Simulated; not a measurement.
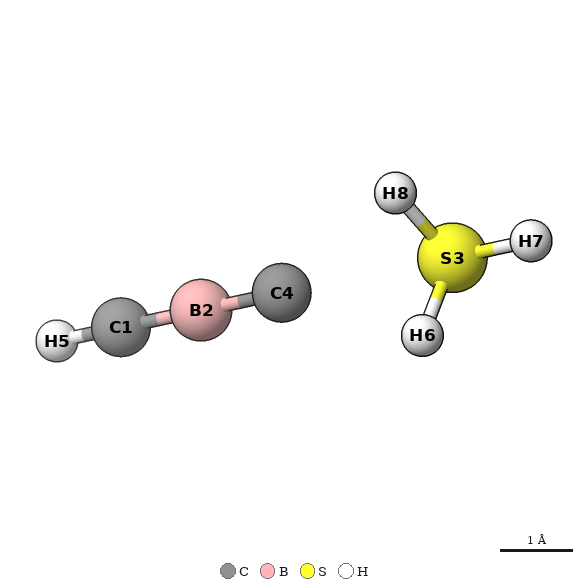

Atoms carry their numbers in the input. The species has charge +1 and is a spin singlet. The geometry was computed by an optimisation with PBE-D4/def2-SVP. No frequency run is at hand to confirm it as a minimum.

Give these bond angles: B2–C1–H5, C1–B2–C4, H6–S3–H8, H6–S3–H7.

```
   angle  degrees
B2–C1–H5    179.7
C1–B2–C4    177.4
H6–S3–H8     95.1
H6–S3–H7     93.0
```

Run time: the run behind this (8 atoms in its input) took 24 s (wall time) on 2 threads of Arm Neoverse V1. The host was shared, so the time is rough. The program was a development build.
